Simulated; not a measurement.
## 4-layer In2S2 (AB) in a perpendicular field

Wanted: the out-of-plane response of the 4-layer In2S2 (AB). A positive field points along +c.

Calculated with an electronic-structure code; plane-wave DFT, PBE-D3(BJ), built-in PAW (set soft_1); PAW set soft_1.

### 1. The starting structure

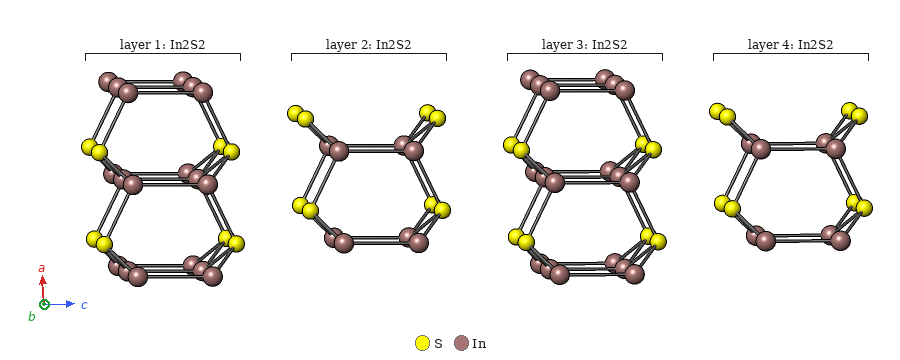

Start, viewed from the side, with the c axis across the page; sulfur yellow, indium brown. 2×2×1 cells are drawn. Some periodic images of atoms are drawn too.

The cell holds 16 atoms: 8 S and 8 In. Cell: a = 3.900 Å, b = 3.900 Å, c = 89.150 Å, α = 90.0°, β = 90.0°, γ = 120.0°. Regions: layer 1: In2S2, 4 atoms (2 S and 2 In); layer 2: In2S2, 4 atoms (2 S and 2 In); layer 3: In2S2, 4 atoms (2 S and 2 In); layer 4: In2S2, 4 atoms (2 S and 2 In). Vacuum lies along c.

### 2. Relaxing the slab

The starting cell is a guess, so the in-plane lattice and the atoms are relaxed first, with the slab cut off from its images along the normal.

input.yaml reads:

```yaml
crystal:
  lattice:
    - [3.9, 0.0, 0.0]
    - [-1.95, 3.3774990748, 0.0]
    - [0.0, 0.0, 89.1502243944]
  atoms:
    - { symbol: S, position: [0.3333333333, 0.6666666667, 0.3370715015] }
    - { symbol: In, position: [0.0, 0.0, 0.349256306] }
    - { symbol: In, position: [0.0, 0.0, 0.3811126476] }
    - { symbol: S, position: [0.3333333333, 0.6666666667, 0.393297452] }
    - { symbol: S, position: [0.6666666667, 0.3333333333, 0.426948517] }
    - { symbol: In, position: [0.3333333333, 0.6666666667, 0.4391333215] }
    - { symbol: In, position: [0.3333333333, 0.6666666667, 0.4709896631] }
    - { symbol: S, position: [0.6666666667, 0.3333333333, 0.4831744675] }
    - { symbol: S, position: [0.3333333333, 0.6666666667, 0.5168255325] }
    - { symbol: In, position: [0.0, 0.0, 0.5290103369] }
    - { symbol: In, position: [0.0, 0.0, 0.5608666785] }
    - { symbol: S, position: [0.3333333333, 0.6666666667, 0.573051483] }
    - { symbol: S, position: [0.6666666667, 0.3333333333, 0.606702548] }
    - { symbol: In, position: [0.3333333333, 0.6666666667, 0.6188873524] }
    - { symbol: In, position: [0.3333333333, 0.6666666667, 0.650743694] }
    - { symbol: S, position: [0.6666666667, 0.3333333333, 0.6629284985] }
  periodic: [true, true, false]
kpoints:
  mp_grid: { grid: [12, 12, 1] }
hamiltonian:
  xc: pbe
  dispersion: d3bj
  pseudopotentials: { kind: paw, paw: { folder: soft_1 } }
scf:
  occupations: { method: fermi_dirac, width: 0.05 }
  convergence: { dr2_threshold: 1.0e-09 }
relax:
  f_tol: 0.004
  max_steps: 90
  cell: {}
output:
  write_potential: true
  write_density: true
  volumetric_format: npy
```

Launch:

```console
dft run input.yaml --threads 4 --pin off --max-ram 12288MiB --backend cpu --events-out ev --progress --plain --runs-dir out
```

Numbers of over 12 decimals in the logs are rounded to 6 here.

What it wrote:

```text
Warning: relax.cell: scf.convergence.dr2_threshold = 1e-9 eV is looser than the 1.04923535189e-10 eV advised for a relaxation that steers and ends on the stress (1e-10 eV for each atom of the cell: 16, times the square of relax.cell.stress_2d_tol = 0.05 N/m over 39.1 Å (the atoms' height at the walk's start and 5 Å past either face), 1.280e-2 GPa, over a crystal's default 0.05). What an SCF threshold leaves in a stress goes as its square root, and in the free energy as the threshold itself, and one threshold admits the most on a small cell: [figures from the program's tests cut] Set scf.convergence.dr2_threshold to 1.04923535189e-10 eV or tighter. [rest of the remark cut]
Engine: dft, x86_64-unknown-linux-gnu
Pseudopotentials: kind: paw
Pseudopotential: S, paw, valence charge 6, recommended cutoff 420 eV (normal), soft_1/S.paw
Pseudopotential: In, paw, valence charge 13, recommended cutoff 420 eV (normal), soft_1/In.paw
Functional definition: PBE
  parameter kappa = 0.804
  parameter beta = 0.066725
  exchange = pbe_x(kappa = kappa, mu = beta*pi^2/3)
  correlation = pbe_c(beta = beta)
Crystal: 16 atoms, lattice volume = 1174.309 Å³
Basis set: ecut = 420 eV, 23229 PW (Γ), exchange–correlation on 54×54×1200 points (8 copies of the dense FFT grid, shifted against one another)
Bands: 92, of which v1, the nominal top of the filled ones, is band 76 counted from 1 (75 counted from 0)
Symmetry: 6 space group operations
Space group: P3m1 (ITA 156), of the structure as read, at distance tolerance 1.1e-4 Å
k-points: 19 of 144 (time reversal used)
Non-local potential: S, projectors of the file, l = 0: 2, l = 1: 2, l = 2: 1
Non-local potential: In, projectors of the file, l = 0: 2, l = 1: 2, l = 2: 2, l = 3: 1
PAW form: soft (Blöchl's): semilocal exchange-correlation on the pseudo side does not see the compensation charge
PAW one-centre angular grid: S, 110 points (default); XC on 64 Gauss nodes
PAW one-centre angular grid: In, 590 points (default); XC on 64 Gauss nodes
Initial density: superposition of atomic densities (neutral atoms: chi_scale 0, normalization atom)
Initial wavefunctions: pseudopotential atomic-orbital guess
Functional: x = pbe(κ = 0.804, μ = 0.219515), c = pbe(β = 0.066725)
SCF iter   1: F=—  HF=-52015.312384 eV  |F-HF|=—  |Δ(HF+E_count)|=         —  Δρ=2.32e-2  dr2=1.23e1  ethr=3.10e-3  ⟨swp⟩=12.7  Hψ=10850  notcnv=0  defer=27
preconditioner: auto → Resta (q_TF=auto, 1.940 Å⁻¹)  ε∞=2.0  [insulator: Δε(μ)=1.197 eV  Ē_g=13.196 eV  σ=0.050 eV  W_gap=1.00  n_scr=144 (ndim 8)  ℏωp=13.4 eV  f_vac=0.633  D(μ)=0.00/eV (n_scr^D=0)  ε∞_Penn≈2.0  vacuum switching on, ρ_ref=1.3e-2 e/Å³]
SCF iter   2: F=—  HF=-52012.314476 eV  |F-HF|=—  |Δ(HF+E_count)|=    3.00e0  Δρ=1.06e-2  dr2=1.68e0  ethr=3.10e-3  ⟨swp⟩=4.7  Hψ=4491  notcnv=0  defer=160
SCF iter   3: F=—  HF=-52012.126692 eV  |F-HF|=—  |Δ(HF+E_count)|=   1.88e-1  Δρ=5.32e-3  dr2=3.07e-1  ethr=1.11e-3  ⟨swp⟩=4.4  Hψ=3746  notcnv=0  defer=156
SCF iter   4: F=—  HF=-52012.122836 eV  |F-HF|=—  |Δ(HF+E_count)|=   3.86e-3  Δρ=1.56e-3  dr2=2.79e-2  ethr=2.02e-4  ⟨swp⟩=3.2  Hψ=3377  notcnv=0  defer=156
SCF iter   5: F=—  HF=-52012.128808 eV  |F-HF|=—  |Δ(HF+E_count)|=   5.97e-3  Δρ=3.81e-4  dr2=1.82e-2  ethr=1.83e-5  ⟨swp⟩=3.2  Hψ=3690  notcnv=0  defer=156
SCF iter   6: F=—  HF=-52012.127195 eV  |F-HF|=—  |Δ(HF+E_count)|=   1.61e-3  Δρ=2.11e-4  dr2=7.45e-4  ethr=1.20e-5  ⟨swp⟩=1.9  Hψ=1994  notcnv=0  defer=156
SCF iter   7: F=—  HF=-52012.127697 eV  |F-HF|=—  |Δ(HF+E_count)|=   5.02e-4  Δρ=1.01e-4  dr2=4.44e-4  ethr=4.90e-7  ⟨swp⟩=3.2  Hψ=3907  notcnv=0  defer=156
SCF iter   8: F=—  HF=-52012.127722 eV  |F-HF|=—  |Δ(HF+E_count)|=   2.46e-5  Δρ=5.19e-5  dr2=1.87e-4  ethr=2.92e-7  ⟨swp⟩=2.6  Hψ=2400  notcnv=0  defer=156
SCF iter   9: F=—  HF=-52012.127711 eV  |F-HF|=—  |Δ(HF+E_count)|=   1.09e-5  Δρ=2.35e-5  dr2=1.10e-5  ethr=1.23e-7  ⟨swp⟩=2.3  Hψ=2067  notcnv=0  defer=156
SCF iter  10: F=—  HF=-52012.127846 eV  |F-HF|=—  |Δ(HF+E_count)|=   1.35e-4  Δρ=8.28e-6  dr2=3.69e-6  ethr=7.26e-9  ⟨swp⟩=3.2  Hψ=3905  notcnv=0  defer=156
SCF iter  11: F=—  HF=-52012.127846 eV  |F-HF|=—  |Δ(HF+E_count)|=   1.38e-7  Δρ=5.34e-6  dr2=1.46e-6  ethr=2.43e-9  ⟨swp⟩=2.5  Hψ=2354  notcnv=0  defer=156
SCF iter  12: F=—  HF=-52012.127846 eV  |F-HF|=—  |Δ(HF+E_count)|=   3.79e-9  Δρ=2.79e-6  dr2=9.36e-8  ethr=9.62e-10  ⟨swp⟩=2.5  Hψ=2168  notcnv=0  defer=156
SCF iter  13: F=—  HF=-52012.127846 eV  |F-HF|=—  |Δ(HF+E_count)|=   1.00e-7  Δρ=1.19e-6  dr2=3.74e-8  ethr=6.16e-11  ⟨swp⟩=3.0  Hψ=3830  notcnv=0  defer=156
SCF iter  14: F=—  HF=-52012.127846 eV  |F-HF|=—  |Δ(HF+E_count)|=   7.66e-9  Δρ=6.95e-7  dr2=2.13e-8  ethr=2.46e-11  ⟨swp⟩=2.8  Hψ=2681  notcnv=0  defer=156
SCF iter  15: F=—  HF=-52012.127846 eV  |F-HF|=—  |Δ(HF+E_count)|=   1.00e-9  Δρ=3.83e-7  dr2=2.00e-9  ethr=1.40e-11  ⟨swp⟩=2.7  Hψ=2390  notcnv=0  defer=156
SCF iter  16: F=—  HF=-52012.127846 eV  |F-HF|=—  |Δ(HF+E_count)|=   2.78e-9  Δρ=2.10e-7  dr2=4.73e-9  ethr=1.00e-12  ⟨swp⟩=11.5  Hψ=14134  notcnv=0
SCF iter  17: F=—  HF=-52012.127846 eV  |F-HF|=—  |Δ(HF+E_count)|=  5.53e-10  Δρ=1.13e-7  dr2=1.12e-9  ethr=1.31e-12  ⟨swp⟩=2.0  Hψ=1977  notcnv=0  defer=156
SCF iter  18: F=-52012.127846 eV  HF=-52012.127846 eV  |F-HF|=5.82e-10  |Δ(HF+E_count)|=  2.91e-10  Δρ=7.01e-8  dr2=5.21e-10  ethr=1.00e-12  ⟨swp⟩=9.8  Hψ=11101  notcnv=0
SCF 1 converged in 18 iterations: F = -52012.127846 eV  dr2 = 5.21e-10
  greatest PAW one-centre occupation: 0.982 electrons in one spin orbital (limit 2), on the In atom at site 14 (counted from 0), in its partial waves of l = 2
relax step   1: F+E_penalty+E_count = -52012.12784601 eV  Δ(F+E_penalty+E_count) = +0.000e0 eV  max|allowed force component| = 7.880e-1 eV/Å  Δτ_max = 0.0000 Å  P = +5.627 N/m  Ω = 1174.309 Å³  fix = [c, alpha, beta]  reactions: c +0.000 N/m  (18 SCF iters, accepted)
Crystal: 16 atoms, lattice volume = 1150.335 Å³
Basis set: ecut = 420 eV, 22641 PW (Γ), exchange–correlation on 54×54×1200 points (8 copies of the dense FFT grid, shifted against one another)
Initial density: handed on by an earlier stage of this run
Initial wavefunctions: those handed on with the density
iter 1 solved again at ethr=1.94e-4 eV; its pass at ethr=3.10e-3 eV (dr2=2.95e-1 eV) is discarded
SCF iter   1: F=—  HF=-52012.241475 eV  |F-HF|=—  |Δ(HF+E_count)|=         —  Δρ=4.30e-3  dr2=2.96e-1  ethr=1.94e-4  ⟨swp⟩=4.5  Hψ=11773  notcnv=0
[...]
relax step   9: F+E_penalty+E_count = -52012.35560653 eV  Δ(F+E_penalty+E_count) = -2.571e-5 eV  max|allowed force component| = 9.196e-4 eV/Å  Δτ_max = 0.0036 Å  P = -0.010 N/m  Ω = 1162.511 Å³  energy of the carried Pulay correction = +1.513e-5 eV  fix = [c, alpha, beta]  reactions: c -0.000 N/m  (9 SCF iters, accepted)
iter 1 solved again at ethr=1.30e-6 eV; its pass at ethr=3.10e-3 eV (dr2=1.98e-3 eV) is discarded
SCF iter   1: F=—  HF=-52012.355671 eV  |F-HF|=—  |Δ(HF+E_count)|=         —  Δρ=5.54e-6  dr2=6.38e-7  ethr=1.30e-6  ⟨swp⟩=5.0  Hψ=17813  notcnv=0
eigensolver tolerance schedule: the retry pair's looser diagonalisation over-reported the residual by 3098.76 of it (diagonalisation noise at an unbounded share of the residual, at the tolerance the schedule requests for it); recorded, not acted on — ethr = c·dr2/N_el stays at c = 1.0e-1
SCF iter   2: F=—  HF=-52012.355587 eV  |F-HF|=—  |Δ(HF+E_count)|=   8.38e-5  Δρ=4.40e-6  dr2=6.41e-7  ethr=4.20e-10  ⟨swp⟩=5.4  Hψ=7050  notcnv=0
SCF iter   3: F=—  HF=-52012.355587 eV  |F-HF|=—  |Δ(HF+E_count)|=   1.30e-7  Δρ=2.64e-6  dr2=1.42e-7  ethr=4.20e-10  ⟨swp⟩=2.1  Hψ=2060  notcnv=0
SCF iter   4: F=—  HF=-52012.355587 eV  |F-HF|=—  |Δ(HF+E_count)|=   1.84e-8  Δρ=1.85e-6  dr2=7.50e-8  ethr=9.34e-11  ⟨swp⟩=2.5  Hψ=2195  notcnv=0
SCF iter   5: F=—  HF=-52012.355587 eV  |F-HF|=—  |Δ(HF+E_count)|=   1.01e-8  Δρ=1.43e-6  dr2=4.41e-8  ethr=4.93e-11  ⟨swp⟩=1.7  Hψ=1895  notcnv=0
SCF iter   6: F=—  HF=-52012.355587 eV  |F-HF|=—  |Δ(HF+E_count)|=   6.24e-9  Δρ=8.17e-7  dr2=1.26e-8  ethr=2.90e-11  ⟨swp⟩=2.3  Hψ=2396  notcnv=0
SCF iter   7: F=—  HF=-52012.355587 eV  |F-HF|=—  |Δ(HF+E_count)|=   1.80e-9  Δρ=5.93e-7  dr2=7.57e-9  ethr=8.28e-12  ⟨swp⟩=2.2  Hψ=2199  notcnv=0
SCF iter   8: F=—  HF=-52012.355587 eV  |F-HF|=—  |Δ(HF+E_count)|=   1.67e-9  Δρ=4.47e-7  dr2=4.63e-9  ethr=4.98e-12  ⟨swp⟩=1.8  Hψ=1882  notcnv=0
SCF iter   9: F=—  HF=-52012.355587 eV  |F-HF|=—  |Δ(HF+E_count)|=   1.23e-9  Δρ=3.96e-7  dr2=3.43e-9  ethr=3.05e-12  ⟨swp⟩=1.5  Hψ=1877  notcnv=0
SCF iter  10: F=-52012.355587 eV  HF=-52012.355587 eV  |F-HF|=1.16e-9  |Δ(HF+E_count)|=   1.24e-9  Δρ=4.76e-8  dr2=9.18e-11  ethr=1.00e-12  ⟨swp⟩=12.6  Hψ=15270  notcnv=0
SCF 10 converged in 10 iterations: F = -52012.355587 eV  dr2 = 9.18e-11
relax step  10: F+E_penalty+E_count = -52012.35558711 eV  Δ(F+E_penalty+E_count) = +1.942e-5 eV  max|allowed force component| = 9.176e-4 eV/Å  Δτ_max = 0.0000 Å  P = -0.010 N/m  Ω = 1162.511 Å³  fix = [c, alpha, beta]  reactions: c -0.000 N/m  stress off target by 1.05e-2 N/m on what of the cell is left free  SCF on the basis re-selected at this cell (its energy is not comparable with the rows above)  (10 SCF iters)
basis re-selected at this cell: Δ(F+E_penalty+E_count) = +1.942e-5 eV, ΔP = -0.000 N/m vs the last step (what re-selecting the basis moved, of the pressure what is left beyond the Pulay correction that the steps carried, after the strain that the cell walked since its last selection, with what the two solves' SCF thresholds leave and, on support functions, any second-order correction that the steps lacked; it is no m [...]
WARN: The output density's exchange-correlation potential varies sharply where the density is thin. Do not read a vacuum level from v_tot or v_xc, or from such a field of the output density. On a cell that repeats whose density bears no net charge and no dipole along the vacuum's axis use v_es (v_loc + v_h of the components); under efield.dipole_correction with no amplitude use v_es + v_field, which holds any externa [...]
SCF converged after 10 iterations
Free energy (F): -52012.355587 eV
Harris-Foulkes:  -52012.355587 eV  (|F-HF|=1.16e-9)
Internal energy: -52012.355585 eV  (E = F + TS)
E sigma→0 (E₀):  -52012.355586 eV
Entropy (-TS):   -0.000002 eV (-0.000 meV/atom)
Fermi energy:    -5.318166 eV
--- Per-component energies (eV) ---
  E_band       = -2390.942807
  E_kinetic    = 2588.404792
  E_local      = -1883275.773092  (includes V_loc(G=0)·N_el)
  E_nonlocal   = 2894.628103
  E_hartree    = 939536.043288
  E_xc         = -1849.237542
  E_vxc        = -1369.444538  (∫ρ·V_xc dr)
  E_paw        = -38547.287152  (= ΣΔE_a)
  E_vpaw       = -2300.848301  (= ΣTr[D̂ρ^β])
  E_aug_tail   = 0.001169  (compensation charges beyond the density's cutoff)
  E_ewald      = 926645.078142
  E_disp       = -4.213292  (pairwise vdW)
  E_smearing   = -0.000002  (= −TS)
  E_closure    = 0.000000  (closes the sum)
  Σ components = -52012.355587   (vs F -52012.355587, Δ=0.00e0)
--- Forces (eV/Å), atoms counted from 1 ---
  atom   1  S     -0.00000000    -0.00000000    -0.00010835
  atom   2  In     0.00000000     0.00000000    -0.00002173
  atom   3  In     0.00000000     0.00000000    -0.00019918
  atom   4  S     -0.00000000    -0.00000000    -0.00004633
  atom   5  S     -0.00000000    -0.00000000    -0.00018135
  atom   6  In     0.00000000     0.00000000     0.00006790
  atom   7  In     0.00000000     0.00000000     0.00008768
  atom   8  S     -0.00000000    -0.00000000     0.00089301
  atom   9  S     -0.00000000    -0.00000000    -0.00091761
  atom  10  In     0.00000000     0.00000000    -0.00005647
  atom  11  In     0.00000000     0.00000000    -0.00006855
  atom  12  S     -0.00000000    -0.00000000     0.00014600
  atom  13  S     -0.00000000    -0.00000000     0.00005468
  atom  14  In     0.00000000     0.00000000     0.00021757
  atom  15  In     0.00000000     0.00000000     0.00002850
  atom  16  S     -0.00000000    -0.00000000     0.00010428
  max |Σ_I F_I| component: 6.20e-8 eV/Å
--- 2D stress c σ (N/m, compression-positive) ---
       -0.010479      -0.000000       0.000000
        0.000000      -0.010479       0.000000
        0.000000       0.000000      -0.000000
  P = ½ c Tr σ = -0.0105 N/m
--- Band table (eV; the first three rows and the last of 19) ---
  k-point 0: bands = [... 72 lower, -7.0185, -6.6935, -6.2829, -5.8939, -4.8618, -4.5662, -4.2316, -3.9851, ... 12 higher]
  k-point 1: bands = [... 72 lower, -6.7973, -6.5358, -6.1948, -5.8872, -4.4804, -4.2727, -4.0092, -3.8040, ... 12 higher]
  k-point 2: bands = [... 72 lower, -6.6634, -6.4438, -6.1884, -5.9937, -3.8566, -3.7590, -3.6237, -3.5063, ... 12 higher]
  k-point 18: bands = [... 72 lower, -7.3378, -7.3174, -7.2148, -7.1358, -3.7604, -3.6902, -3.6852, -3.6595, ... 12 higher]
  the weakly bound empty levels are not read free of the cell's end (no_gap_told)
--- Relaxed structure (8 steps of the walk, 8 accepted, 2 SCFs on fresh bases) ---
  F+E_penalty+E_count = -52012.35558711 eV   max|allowed force component| = 9.176e-4 eV/Å   (the final SCF, on the basis selected at the relaxed cell)
  cell:  # Å, volume = 1162.5108 Å³
    - [3.880359, 0.0, 0]
    - [-1.940180, 3.360490, 0]
    - [0, 0, 89.1502243944]
  atoms:
    - { symbol: S, position: [0.333333, 0.666667, 0.335653] }
    - { symbol: In, position: [-1.850371707600888e-17, -3.238150488543893e-17, 0.349005] }
    - { symbol: In, position: [-1.850371707600888e-17, -3.238150488543893e-17, 0.380389] }
    - { symbol: S, position: [0.333333, 0.666667, 0.393658] }
    - { symbol: S, position: [0.666667, 0.333333, 0.425964] }
    - { symbol: In, position: [0.333333, 0.666667, 0.439230] }
    - { symbol: In, position: [0.333333, 0.666667, 0.470598] }
    - { symbol: S, position: [0.666667, 0.333333, 0.483864] }
    - { symbol: S, position: [0.333333, 0.666667, 0.516149] }
    - { symbol: In, position: [-1.850371707600888e-17, -3.238150488543893e-17, 0.529408] }
    - { symbol: In, position: [-1.850371707600888e-17, -3.238150488543893e-17, 0.560776] }
    - { symbol: S, position: [0.333333, 0.666667, 0.574035] }
    - { symbol: S, position: [0.666667, 0.333333, 0.606330] }
    - { symbol: In, position: [0.333333, 0.666667, 0.619606] }
    - { symbol: In, position: [0.333333, 0.666667, 0.650991] }
    - { symbol: S, position: [0.666667, 0.333333, 0.664342] }
```

Elapsed: 7.5 min, on 4 threads of AMD EPYC 9R14 (Zen 4), shared host; peak memory 3.2 GiB; 30 min of CPU time.

Relaxation path:

```
step  energy less that of the first step (eV)  largest force component (eV/Å)  volume (Å³)
   1                                   0.0000                          0.7880      1174.31
   2                                  -0.0478                          0.9347      1150.33
   3                                  -0.2215                          0.0717      1164.35
   4                                  -0.2275                          0.0115      1161.11
   5                                  -0.2281                          0.0017      1162.72
   6                                  -0.2282                          0.0087      1163.15
   7                                  -0.2283                          0.0016      1162.84
  8*                                  -0.2277                          0.0016      1162.84
   9                                  -0.2278                          0.0009      1162.51
 10*                                  -0.2277                          0.0009      1162.51
```

Relaxation steps marked * repeat the geometry before them on a plane-wave basis chosen anew for their cell, so energy and pressure can jump there.

Forces are held to the 6 operations that the run works with; a distortion that breaks them can't arise in this run.

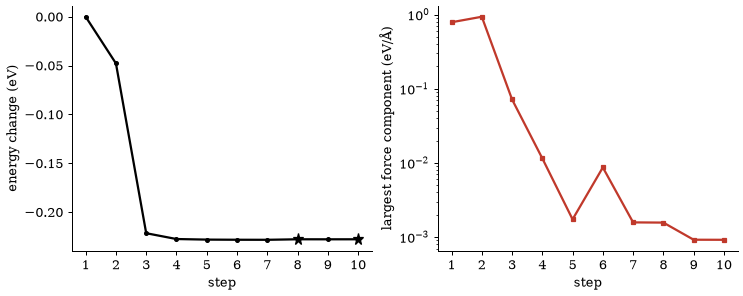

Energy and largest force along the relaxation. Stars mark steps on a basis chosen anew.

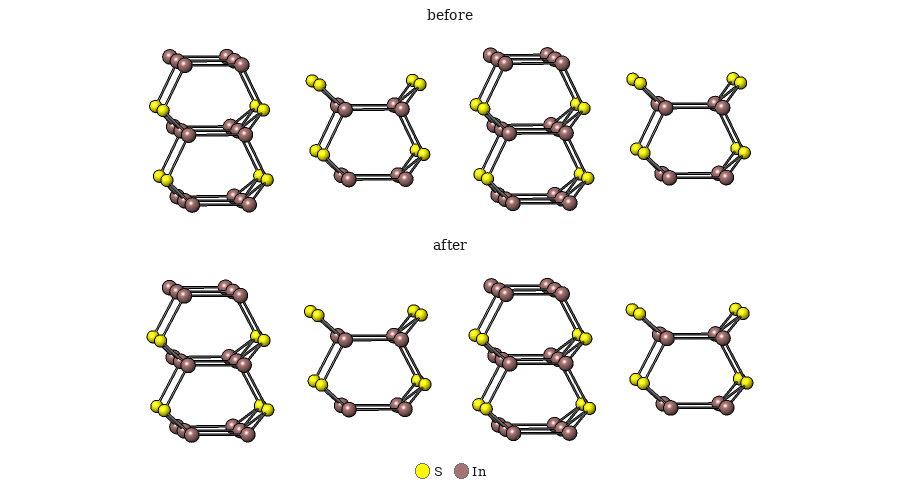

The structure before and after the relaxation, drawn at the same scale.

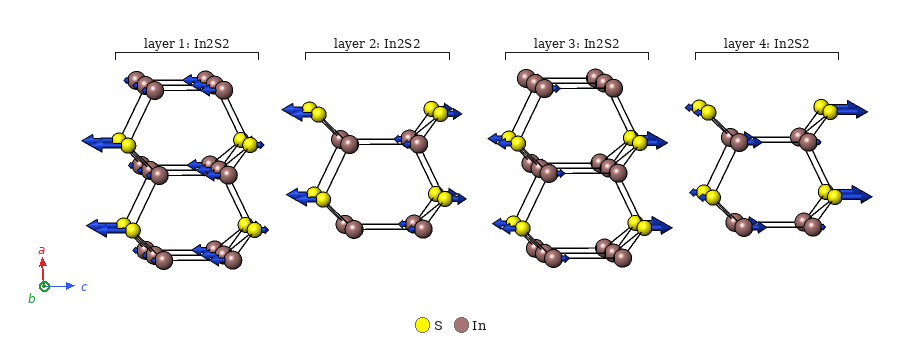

Displacements in the relaxation, exaggerated, measured against the changing cell; the longest in the cell stands for 0.13 Å. 2×2×1 cells are drawn. Some periodic images of atoms are drawn too.

```
cell as run  before  after  change
      a (Å)   3.900  3.880  -0.5 %
      b (Å)   3.900  3.880  -0.5 %
```

The atoms that moved most (Å, along periodic axes as changes of fractional coordinates times the final cell, across vacuum about the mean position):

```
atom     dx     dy      dz  length
  S1  0.000  0.000  -0.126   0.126
 S16  0.000  0.000   0.126   0.126
  S5  0.000  0.000  -0.088   0.088
 S12  0.000  0.000   0.088   0.088
 In3  0.000  0.000  -0.064   0.064
In14  0.000  0.000   0.064   0.064
  S8  0.000  0.000   0.061   0.061
  S9  0.000  0.000  -0.060   0.060
```

The lattice constant a goes from 3.900 to 3.880 Å.

[end of part 1 of 3]

[Logs are printed without paths, hosts, clocks, repeated set-up lines and the standing remarks that a program may print on its own settings, such as how far it seeks lower states.]

[Hosts, paths, dates, database ids (printed as entryN), source tags and the programs' standing remarks are cut or masked in the printed files.]

[Maps of the electrostatic potential energy from the program leave out the sawtooth potential of an applied field or a dipole correction, so their vacuum need not be flat; planar profiles and work functions include it.]
